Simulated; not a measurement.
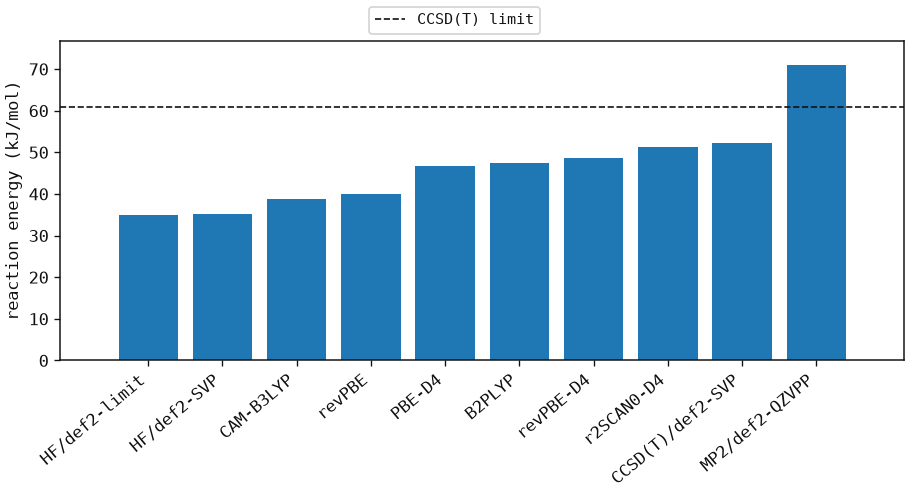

Electronic reaction energy of C₂H₅FZn (C[CH2][Zn][F]) + HF (F) → CH₂F₂Zn (F[CH2][Zn][F]) + CH₄ (C) (SMILES in brackets) at several levels (functionals in def2-TZVPP unless a basis is named), isolated molecules at PBE0-D4 triple-zeta geometries, minima by their frequencies, no zero-point or thermal terms. The line is frozen-core CCSD(T) at the basis limit (MP2 extrapolated from triple and quadruple zeta, plus CCSD(T) less MP2 in a smaller set). Choice of cores on heavy atoms: Zn/Cu 3s3p. B2PLYP holds a correlation term that converges slowly with the basis, so part of the distance to the limit is basis error. No dispersion term is added to CAM-B3LYP, revPBE and B2PLYP. The distance of HF/def2-SVP, CCSD(T)/def2-SVP and MP2/def2-QZVPP to the limit includes basis error.

What do zero-point energy and temperature add?

Answer. Zero-point change −0.9 kJ/mol; at 298.15 K and 1 bar the CCSD(T) limit plus thermal terms gives an enthalpy of reaction of 59.6 and a free energy of 58.9 kJ/mol (harmonic PBE0-D4 modes, ideal gas).

Give the values.

Answer.
```tsv
level	kJ/mol	less CCSD(T) limit
HF/def2-limit	34.9	−26.0
HF/def2-SVP	35.2	−25.7
CAM-B3LYP	38.8	−22.2
revPBE	40.0	−21.0
PBE-D4	46.7	−14.2
B2PLYP	47.5	−13.5
revPBE-D4	48.7	−12.2
r2SCAN0-D4	51.4	−9.6
CCSD(T)/def2-SVP	52.2	−8.7
MP2/def2-QZVPP	71.0	10.1
CCSD(T) limit	60.9	0.0
```

Known limits of this run: no scalar relativity up to krypton; one conformer of each flexible molecule.
